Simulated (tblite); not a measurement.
C3H4CuO2 (charge +1): geometry relaxation (part 1 of 3)

System: C3H4CuO2, charge +1.
Method: GFN2-xTB geometry optimisation, gas phase (tblite 0.8.0).

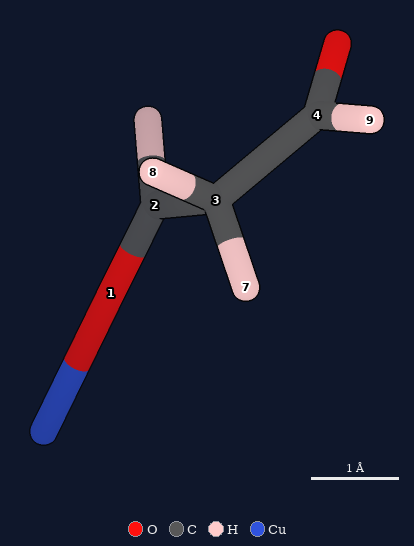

Fig. 1: The structure as given in the input (stick view, seen at a tilt; atoms are numbered from 1 in the order of the input). Sticks mark near contacts. Bond lengths as drawn: Cu–O 2.05 Å, C–C 1.47 to 1.52 Å, C–H 1.09 to 1.13 Å and C–O 1.22 to 1.24 Å.

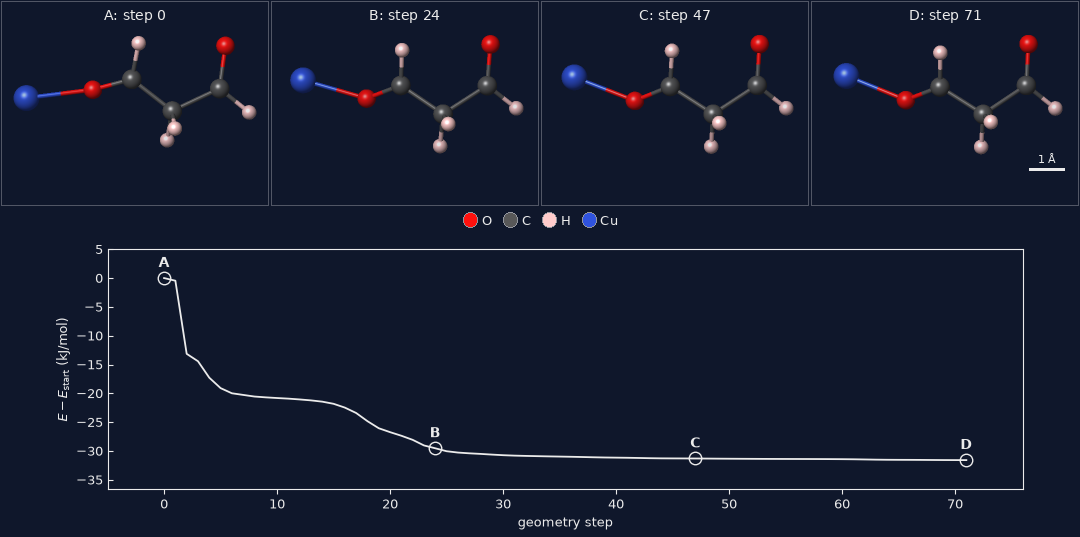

Fig. 2: Frames of the relaxation (ball-and-stick view, seen on its broad side) above the curves, on which the letters mark them (steps are counted from 0).

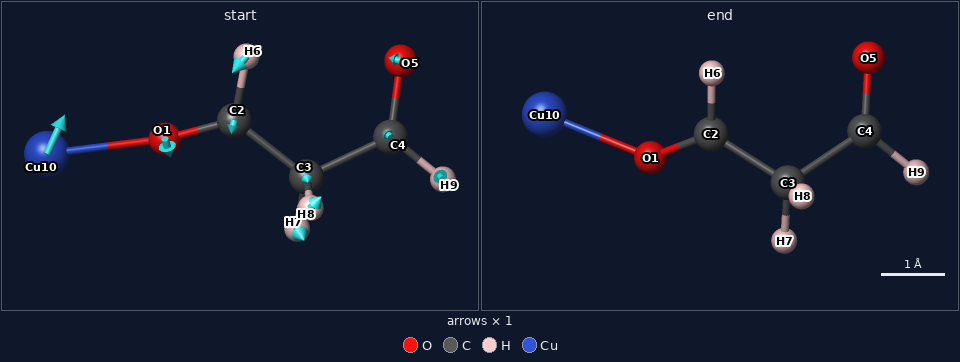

Fig. 3: Before (left) and after (right) the relaxation, at one scale (ball-and-stick view, seen on its broad side). The teal arrows give the displacements, at true length. The energy falls by 31.6 kJ/mol in 71 geometry steps. Largest force component: 2.8 eV/Å at the start, 0.005 eV/Å at the end. Cu10 moves most after the best rigid fit: 0.69 Å. By element the largest moves are Cu 0.69 Å, O 0.39 Å, H 0.37 Å, C 0.23 Å. Among the contacts that change: O1–Cu10 2.052 → 1.908 Å, C4–O5 1.236 → 1.183 Å, C3–C4 1.515 → 1.550 Å, C2–H6 1.133 → 1.099 Å. Among the angles that change: C2–O1–Cu10 172.3° → 137.8°, C3–C4–H9 116.7° → 111.0°, C2–C3–C4 116.3° → 111.5°. (Atoms are counted from 1 in the order of the input.)

The input and output of the run follow.

## Input
```
{"job": {"kind": "relax", "xc": "GFN2-xTB", "basis": "xTB"}, "charge": 1, "multiplicity": 1}
O      2.240100    -0.746700    -0.191400
C      1.166800    -0.452800     0.308900
C      0.142600     0.378900    -0.337300
C     -1.299300     0.032800    -0.026200
O     -1.615200    -0.775200     0.853600
H      0.911200    -0.807200     1.354400
H      0.286700     0.399300    -1.441900
H      0.282300     1.444800    -0.009700
H     -2.064200     0.546100    -0.612800
Cu     4.023600    -1.477300    -0.895500
```

The first line tells a small driver script what to run in tblite; the rest is the geometry in Å.

Launch command:
```bash
OMP_NUM_THREADS=1 python <driver script> task.json out
```

## The program's output
```
step      E/eV     max force
  0    -543.86541    3.768
  1    -543.87017    5.138
  2    -544.00163    0.710
  3    -544.01499    0.669
  4    -544.04459    0.934
  5    -544.06333    0.751
  6    -544.07263    0.222
  7    -544.07557    0.158
  8    -544.07849    0.271
  9    -544.07997    0.198
 10    -544.08117    0.086
 11    -544.08226    0.129
 12    -544.08372    0.217
 13    -544.08541    0.214
 14    -544.08769    0.173
 15    -544.09155    0.249
 16    -544.09839    0.530
 17    -544.10811    0.759
 18    -544.12281    0.716
 19    -544.13552    0.327
 20    -544.14254    0.327
 21    -544.14901    0.522
 22    -544.15638    0.500
 23    -544.16644    0.271
 24    -544.17157    0.247
 25    -544.17684    0.256
 26    -544.17924    0.201
 27    -544.18061    0.113
 28    -544.18166    0.115
 29    -544.18289    0.162
 30    -544.18399    0.169
 31    -544.18475    0.090
 32    -544.18527    0.068
 33    -544.18571    0.099
 34    -544.18612    0.087
 35    -544.18647    0.066
 36    -544.18683    0.064
 37    -544.18726    0.111
 38    -544.18774    0.122
 39    -544.18813    0.074
 40    -544.18839    0.045
 41    -544.18864    0.059
 42    -544.18899    0.112
 43    -544.18939    0.121
 44    -544.18966    0.071
 45    -544.18977    0.031
 46    -544.18984    0.031
 47    -544.18993    0.057
 48    -544.19006    0.076
 49    -544.19022    0.066
 50    -544.19034    0.031
 51    -544.19045    0.044
 52    -544.19055    0.055
 53    -544.19065    0.043
 54    -544.19072    0.026
 55    -544.19078    0.025
 56    -544.19083    0.031
 57    -544.19088    0.039
 58    -544.19095    0.036
 59    -544.19103    0.029
 60    -544.19115    0.041
 61    -544.19135    0.070
 62    -544.19167    0.100
 63    -544.19201    0.090
 64    -544.19223    0.039
 65    -544.19233    0.029
 66    -544.19239    0.028
 67    -544.19248    0.043
 68    -544.19262    0.044
 69    -544.19274    0.024
 70    -544.19280    0.010
 71    -544.19281    0.005
```

## Trajectory as extended XYZ (Å, eV, eV/Å), 72 frames, from step=0 to step=71
```
10
Properties=species:S:1:pos:R:3:forces:R:3 step=0 energy=-543.86541
O     2.2401   -0.7467   -0.1914    0.5650  -0.2330  -0.4070
C     1.1668   -0.4528    0.3089   -0.1630  -0.2550   1.0530
C     0.1426    0.3789   -0.3373    0.0960   0.9410  -0.9840
C    -1.2993    0.0328   -0.0262   -0.7740  -2.4170   2.7850
O    -1.6152   -0.7752    0.8536    0.8030   2.0740  -2.2880
H     0.9112   -0.8072    1.3544    0.1400   0.2010  -0.7460
H     0.2867    0.3993   -1.4419   -0.0340   0.0120   0.5100
H     0.2823    1.4448   -0.0097   -0.0700  -0.6760  -0.0800
H    -2.0642    0.5461   -0.6128    0.1040   0.1090  -0.1570
Cu    4.0236   -1.4773   -0.8955   -0.6670   0.2430   0.3150
10
Properties=species:S:1:pos:R:3:forces:R:3 step=1 energy=-543.87017
O     2.2482   -0.7501   -0.1972   -0.3600  -0.0720   0.1420
C     1.1645   -0.4565    0.3239    0.5760   0.1880  -0.5190
C     0.1440    0.3924   -0.3514    0.2870  -0.0590   0.1780
C    -1.3103   -0.0017    0.0136    1.0020   3.4570  -3.6660
O    -1.6037   -0.7456    0.8209   -1.2330  -3.3640   3.6590
H     0.9132   -0.8044    1.3437    0.0570   0.0240  -0.2250
H     0.2862    0.3995   -1.4346    0.0070   0.0050   0.0210
H     0.2813    1.4351   -0.0108   -0.1130  -0.2930   0.0100
H    -2.0627    0.5477   -0.6150    0.4210  -0.1140   0.0900
Cu    4.0141   -1.4738   -0.8910   -0.6440   0.2290   0.3100
10
Properties=species:S:1:pos:R:3:forces:R:3 step=2 energy=-544.00163
O     2.2465   -0.7508   -0.1968   -0.1490  -0.0830   0.0250
C     1.1680   -0.4556    0.3218    0.3250   0.1350  -0.3040
C     0.1459    0.3931   -0.3513    0.1020  -0.0970   0.0950
C    -1.3047    0.0180   -0.0071   -0.1150  -0.4170   0.5300
O    -1.6108   -0.7651    0.8421    0.2030   0.3620  -0.3890
H     0.9137   -0.8040    1.3414    0.0460   0.0310  -0.2230
H     0.2862    0.3995   -1.4339    0.0350   0.0200  -0.0340
H     0.2805    1.4325   -0.0109   -0.0460  -0.1660   0.0330
H    -2.0599    0.5471   -0.6146    0.2090   0.0000  -0.0290
Cu    4.0091   -1.4721   -0.8886   -0.6090   0.2150   0.2960
10
Properties=species:S:1:pos:R:3:forces:R:3 step=3 energy=-544.01499
O     2.2443   -0.7520   -0.1964    0.2740  -0.1780  -0.1920
C     1.1729   -0.4536    0.3174   -0.1280   0.1670   0.0110
C     0.1477    0.3920   -0.3501    0.0690  -0.0850  -0.0140
C    -1.3052    0.0161   -0.0039    0.0430  -0.1430   0.2040
O    -1.6095   -0.7639    0.8408    0.0790   0.0750  -0.0710
H     0.9144   -0.8035    1.3380    0.0610   0.0490  -0.2410
H     0.2867    0.3998   -1.4342    0.0190   0.0220  -0.0020
H     0.2797    1.4297   -0.0105   -0.0400  -0.1120   0.0510
H    -2.0566    0.5470   -0.6149    0.1970   0.0030  -0.0250
Cu    4.0002   -1.4689   -0.8843   -0.5740   0.2020   0.2790
10
Properties=species:S:1:pos:R:3:forces:R:3 step=4 energy=-544.04459
O     2.2486   -0.7604   -0.2019    0.1250  -0.0560  -0.1630
C     1.1791   -0.4446    0.3096   -0.0330  -0.0810   0.0610
C     0.1537    0.3880   -0.3489   -0.0450  -0.0540  -0.2000
C    -1.3040    0.0108    0.0060    0.3740   0.5040  -0.6070
O    -1.6054   -0.7623    0.8395   -0.2100  -0.5970   0.6870
H     0.9180   -0.8007    1.3226    0.0590   0.0390  -0.0860
H     0.2882    0.4011   -1.4343    0.0040   0.0250   0.0070
H     0.2767    1.4198   -0.0081   -0.0250   0.0810   0.1020
H    -2.0432    0.5468   -0.6163    0.1510   0.0050  -0.0050
Cu    3.9629   -1.4557   -0.8662   -0.4010   0.1330   0.2040
10
Properties=species:S:1:pos:R:3:forces:R:3 step=5 energy=-544.06333
O     2.2508   -0.7670   -0.2075    0.1760  -0.0100  -0.2150
C     1.1871   -0.4400    0.3028   -0.2500  -0.1310   0.1240
C     0.1575    0.3843   -0.3516   -0.0470  -0.0030  -0.1460
C    -1.2989    0.0089    0.0103    0.3390   0.3650  -0.5570
O    -1.6034   -0.7652    0.8436   -0.1560  -0.4640   0.5690
H     0.9217   -0.7980    1.3094    0.0540   0.0150   0.0650
H     0.2895    0.4025   -1.4343   -0.0020   0.0300  -0.0800
H     0.2740    1.4133   -0.0045   -0.0130   0.1450   0.1010
H    -2.0304    0.5469   -0.6177    0.0970   0.0010   0.0170
Cu    3.9268   -1.4431   -0.8484   -0.1970   0.0510   0.1210
10
Properties=species:S:1:pos:R:3:forces:R:3 step=6 energy=-544.07263
O     2.2529   -0.7706   -0.2137   -0.0530   0.0840  -0.1200
C     1.1894   -0.4395    0.2989   -0.1480  -0.1630   0.0300
C     0.1594    0.3821   -0.3546   -0.0090   0.0560  -0.0790
C    -1.2923    0.0074    0.0103    0.1280   0.0000  -0.1790
O    -1.6022   -0.7685    0.8491    0.0180  -0.0750   0.1500
H     0.9249   -0.7962    1.3027    0.0430  -0.0120   0.1500
H     0.2904    0.4040   -1.4364   -0.0020   0.0380  -0.1020
H     0.2721    1.4114   -0.0006   -0.0090   0.1050   0.0680
H    -2.0207    0.5470   -0.6184    0.0580  -0.0140   0.0280
Cu    3.9008   -1.4344   -0.8352   -0.0260  -0.0190   0.0550
10
Properties=species:S:1:pos:R:3:forces:R:3 step=7 energy=-544.07557
O     2.2518   -0.7695   -0.2166   -0.1050   0.0810  -0.0860
C     1.1877   -0.4426    0.2985   -0.1040  -0.0970  -0.0130
C     0.1594    0.3827   -0.3565    0.0160   0.0490  -0.0220
C    -1.2893    0.0060    0.0083    0.0170  -0.1300   0.0130
O    -1.6012   -0.7693    0.8514    0.1020   0.0880  -0.0450
H     0.9261   -0.7961    1.3044    0.0370  -0.0190   0.1260
H     0.2906    0.4049   -1.4386    0.0030   0.0420  -0.0830
H     0.2716    1.4130    0.0012   -0.0100   0.0420   0.0410
H    -2.0182    0.5468   -0.6180    0.0430  -0.0240   0.0200
Cu    3.8963   -1.4334   -0.8321    0.0010  -0.0310   0.0470
10
Properties=species:S:1:pos:R:3:forces:R:3 step=8 energy=-544.07849
O     2.2485   -0.7666   -0.2216   -0.1480   0.0530  -0.0470
C     1.1834   -0.4475    0.2979   -0.0140  -0.0010  -0.0350
C     0.1598    0.3843   -0.3588    0.0160   0.0250   0.0170
C    -1.2857    0.0029    0.0055   -0.0640  -0.1510   0.1410
O    -1.5983   -0.7691    0.8538    0.1510   0.1600  -0.1580
H     0.9282   -0.7965    1.3089    0.0280  -0.0190   0.0500
H     0.2908    0.4068   -1.4426    0.0110   0.0470  -0.0190
H     0.2709    1.4156    0.0039   -0.0120  -0.0350   0.0080
H    -2.0148    0.5460   -0.6172    0.0130  -0.0360  -0.0020
Cu    3.8918   -1.4331   -0.8279    0.0190  -0.0420   0.0440
10
Properties=species:S:1:pos:R:3:forces:R:3 step=9 energy=-544.07997
O     2.2447   -0.7645   -0.2257   -0.1170   0.0160  -0.0460
C     1.1803   -0.4502    0.2973    0.0120   0.0580  -0.0190
C     0.1603    0.3855   -0.3602   -0.0040   0.0040   0.0280
C    -1.2837    0.0005    0.0042   -0.0560  -0.0680   0.1110
O    -1.5947   -0.7684    0.8548    0.1280   0.1000  -0.1130
H     0.9300   -0.7970    1.3120    0.0210  -0.0130  -0.0060
H     0.2911    0.4087   -1.4450    0.0160   0.0470   0.0230
H     0.2702    1.4164    0.0058   -0.0110  -0.0580  -0.0030
H    -2.0122    0.5449   -0.6168   -0.0150  -0.0390  -0.0200
Cu    3.8887   -1.4334   -0.8243    0.0260  -0.0470   0.0450
10
Properties=species:S:1:pos:R:3:forces:R:3 step=10 energy=-544.08117
O     2.2400   -0.7627   -0.2305   -0.0560  -0.0190  -0.0590
C     1.1776   -0.4511    0.2968    0.0210   0.0830   0.0060
C     0.1605    0.3864   -0.3611   -0.0280  -0.0060   0.0200
C    -1.2823   -0.0012    0.0037   -0.0160   0.0430   0.0210
O    -1.5899   -0.7674    0.8552    0.0690  -0.0070  -0.0040
H     0.9320   -0.7975    1.3140    0.0140  -0.0030  -0.0470
H     0.2917    0.4113   -1.4465    0.0200   0.0430   0.0500
H     0.2694    1.4161    0.0074   -0.0100  -0.0450  -0.0020
H    -2.0103    0.5432   -0.6169   -0.0410  -0.0380  -0.0330
Cu    3.8860   -1.4343   -0.8201    0.0280  -0.0500   0.0480
10
Properties=species:S:1:pos:R:3:forces:R:3 step=11 energy=-544.08226
O     2.2349   -0.7615   -0.2360    0.0070  -0.0420  -0.0730
C     1.1756   -0.4504    0.2965    0.0210   0.0730   0.0160
C     0.1601    0.3872   -0.3615   -0.0390  -0.0020   0.0100
C    -1.2813   -0.0019    0.0035    0.0170   0.1140  -0.0590
O    -1.5844   -0.7669    0.8557    0.0070  -0.0920   0.0900
H     0.9340   -0.7980    1.3148    0.0080   0.0100  -0.0650
H     0.2926    0.4144   -1.4469    0.0200   0.0370   0.0570
H     0.2684    1.4150    0.0089   -0.0090  -0.0080   0.0090
H    -2.0093    0.5410   -0.6176   -0.0610  -0.0370  -0.0370
Cu    3.8840   -1.4361   -0.8154    0.0270  -0.0520   0.0510
10
Properties=species:S:1:pos:R:3:forces:R:3 step=12 energy=-544.08372
O     2.2278   -0.7608   -0.2448    0.0700  -0.0560  -0.0810
C     1.1737   -0.4481    0.2960    0.0270   0.0330   0.0040
C     0.1589    0.3883   -0.3616   -0.0320   0.0180   0.0020
C    -1.2802   -0.0018    0.0034    0.0340   0.1320  -0.1100
O    -1.5764   -0.7668    0.8568   -0.0600  -0.1410   0.1530
H     0.9369   -0.7985    1.3146    0.0040   0.0260  -0.0700
H     0.2943    0.4194   -1.4463    0.0180   0.0270   0.0470
H     0.2669    1.4133    0.0111   -0.0090   0.0540   0.0270
H    -2.0093    0.5371   -0.6194   -0.0750  -0.0380  -0.0280
Cu    3.8819   -1.4396   -0.8078    0.0250  -0.0540   0.0570
10
Properties=species:S:1:pos:R:3:forces:R:3 step=13 energy=-544.08541
O     2.2201   -0.7607   -0.2566    0.1050  -0.0530  -0.0750
C     1.1725   -0.4446    0.2950    0.0370  -0.0220  -0.0340
C     0.1571    0.3902   -0.3615   -0.0050   0.0490   0.0020
C    -1.2792   -0.0011    0.0034    0.0210   0.0750  -0.0960
O    -1.5671   -0.7674    0.8589   -0.1090  -0.1180   0.1410
H     0.9405   -0.7985    1.3132    0.0040   0.0400  -0.0620
H     0.2967    0.4259   -1.4447    0.0090   0.0170   0.0210
H     0.2650    1.4123    0.0142   -0.0090   0.1150   0.0450
H    -2.0109    0.5317   -0.6220   -0.0770  -0.0450  -0.0060
Cu    3.8801   -1.4451   -0.7977    0.0240  -0.0570   0.0630
10
Properties=species:S:1:pos:R:3:forces:R:3 step=14 energy=-544.08769
O     2.2112   -0.7616   -0.2735    0.1060  -0.0340  -0.0500
C     1.1722   -0.4404    0.2924    0.0500  -0.0810  -0.0950
C     0.1548    0.3937   -0.3610    0.0380   0.0850   0.0120
C    -1.2783   -0.0004    0.0035   -0.0130  -0.0440  -0.0230
O    -1.5563   -0.7688    0.8625   -0.1410  -0.0290   0.0580
H     0.9453   -0.7978    1.3099    0.0140   0.0520  -0.0470
H     0.3000    0.4350   -1.4422   -0.0070   0.0120  -0.0140
H     0.2621    1.4130    0.0191   -0.0120   0.1620   0.0590
H    -2.0146    0.5235   -0.6256   -0.0610  -0.0600   0.0310
Cu    3.8783   -1.4536   -0.7829    0.0260  -0.0620   0.0700
10
Properties=species:S:1:pos:R:3:forces:R:3 step=15 energy=-544.09155
O     2.1983   -0.7639   -0.3025    0.0700   0.0050   0.0010
C     1.1728   -0.4346    0.2860    0.0670  -0.1390  -0.1800
C     0.1518    0.4013   -0.3597    0.0930   0.1240   0.0280
C    -1.2775   -0.0005    0.0038   -0.0590  -0.2190   0.1020
O    -1.5410   -0.7711    0.8690   -0.1650   0.1240  -0.0960
H     0.9537   -0.7955    1.3031    0.0370   0.0590  -0.0330
H     0.3054    0.4505   -1.4383   -0.0380   0.0140  -0.0570
H     0.2571    1.4171    0.0283   -0.0180   0.1880   0.0700
H    -2.0220    0.5085   -0.6309   -0.0170  -0.0840   0.0860
Cu    3.8759   -1.4690   -0.7568    0.0310  -0.0720   0.0780
10
Properties=species:S:1:pos:R:3:forces:R:3 step=16 energy=-544.09839
O     2.1775   -0.7685   -0.3551   -0.0190   0.0700   0.1090
C     1.1754   -0.4261    0.2710    0.0970  -0.1880  -0.3000
C     0.1481    0.4170   -0.3568    0.1560   0.1520   0.0490
C    -1.2762   -0.0032    0.0048   -0.1060  -0.4390   0.2770
O    -1.5176   -0.7746    0.8808   -0.1870   0.3450  -0.3300
H     0.9698   -0.7901    1.2891    0.0850   0.0590  -0.0290
H     0.3144    0.4787   -1.4317   -0.1010   0.0330  -0.1030
H     0.2476    1.4279    0.0464   -0.0290   0.1710   0.0710
H    -2.0353    0.4795   -0.6389    0.0740  -0.1180   0.1690
Cu    3.8708   -1.4980   -0.7074    0.0320  -0.0840   0.0880
10
Properties=species:S:1:pos:R:3:forces:R:3 step=17 energy=-544.10811
O     2.1558   -0.7753   -0.4184   -0.1110   0.1320   0.2310
C     1.1809   -0.4179    0.2473    0.0840  -0.1740  -0.3680
C     0.1463    0.4384   -0.3530    0.1840   0.1340   0.0600
C    -1.2743   -0.0096    0.0070   -0.1190  -0.5680   0.4010
O    -1.4956   -0.7781    0.8947   -0.1770   0.5150  -0.5290
H     0.9911   -0.7815    1.2683    0.1430   0.0400  -0.0370
H     0.3235    0.5136   -1.4248   -0.1830   0.0740  -0.1300
H     0.2352    1.4445    0.0703   -0.0380   0.0770   0.0490
H    -2.0497    0.4421   -0.6459    0.1900  -0.1370   0.2350
Cu    3.8615   -1.5336   -0.6436    0.0260  -0.0940   0.0870
10
Properties=species:S:1:pos:R:3:forces:R:3 step=18 energy=-544.12281
O     2.1427   -0.7832   -0.4721   -0.1110   0.1460   0.2190
C     1.1894   -0.4135    0.2177   -0.0640  -0.0300  -0.2140
C     0.1489    0.4602   -0.3489    0.1300   0.0460   0.0420
C    -1.2718   -0.0202    0.0106   -0.0680  -0.4560   0.3500
O    -1.4869   -0.7796    0.9061   -0.0930   0.4850  -0.5190
H     1.0130   -0.7708    1.2432    0.1830  -0.0050  -0.0380
H     0.3280    0.5457   -1.4201   -0.2590   0.1330  -0.1200
H     0.2230    1.4637    0.0942   -0.0330  -0.1010  -0.0020
H    -2.0588    0.4057   -0.6476    0.2660  -0.1060   0.2120
Cu    3.8471   -1.5653   -0.5812    0.0500  -0.1120   0.0700
10
Properties=species:S:1:pos:R:3:forces:R:3 step=19 energy=-544.13552
O     2.1391   -0.7860   -0.4967   -0.0340   0.0960   0.0810
C     1.1924   -0.4137    0.1969   -0.1270   0.1290   0.0420
C     0.1541    0.4728   -0.3472   -0.0100  -0.0500  -0.0250
C    -1.2679   -0.0309    0.0128    0.0350  -0.1030   0.1030
O    -1.4905   -0.7773    0.9096   -0.0240   0.1780  -0.1880
H     1.0288   -0.7639    1.2273    0.1600  -0.0400  -0.0440
H     0.3243    0.5646   -1.4213   -0.2770   0.1650  -0.0520
H     0.2155    1.4744    0.1083   -0.0190  -0.2180  -0.0360
H    -2.0557    0.3846   -0.6431    0.2090  -0.0260   0.0640
Cu    3.8346   -1.5819   -0.5445    0.0860  -0.1320   0.0550
```

Timing: the GFN2-xTB geometry optimisation behind this (10 atoms in its input) took 0.41 s on one thread of Intel Xeon Platinum 8375C. The host was shared, so the time is rough.
